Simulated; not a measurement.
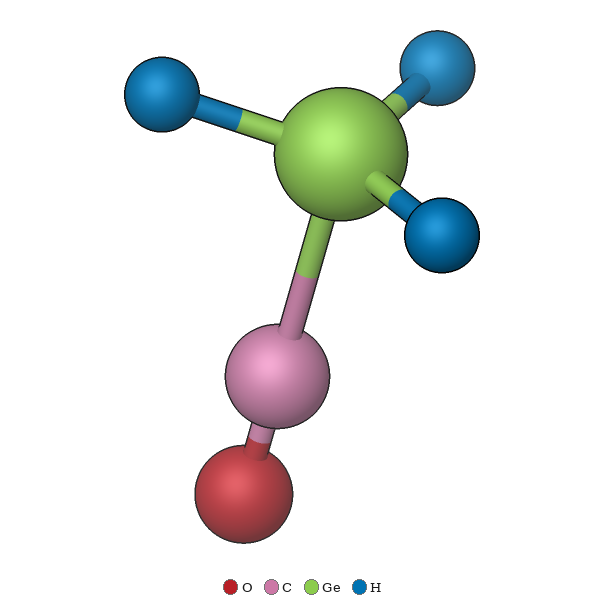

Charge +1, singlet. The computed structure is the end point of a PBE0-D4/def2-TZVP optimisation. No frequency run is at hand to confirm it as a minimum. Method: RKS PBE0-D4/def2-TZVPP.

**Estimate the HOMO energy (Kohn–Sham orbital).**

−16.31 eV.

**Estimate the HOMO–LUMO gap.**

8.43 eV.

Timing: the PBE0-D4/def2-TZVPP run behind this (6 atoms in its input) needed 1.5 s on 2 threads of Arm Neoverse V2. The host was shared, so the time is rough. The program was a development build.
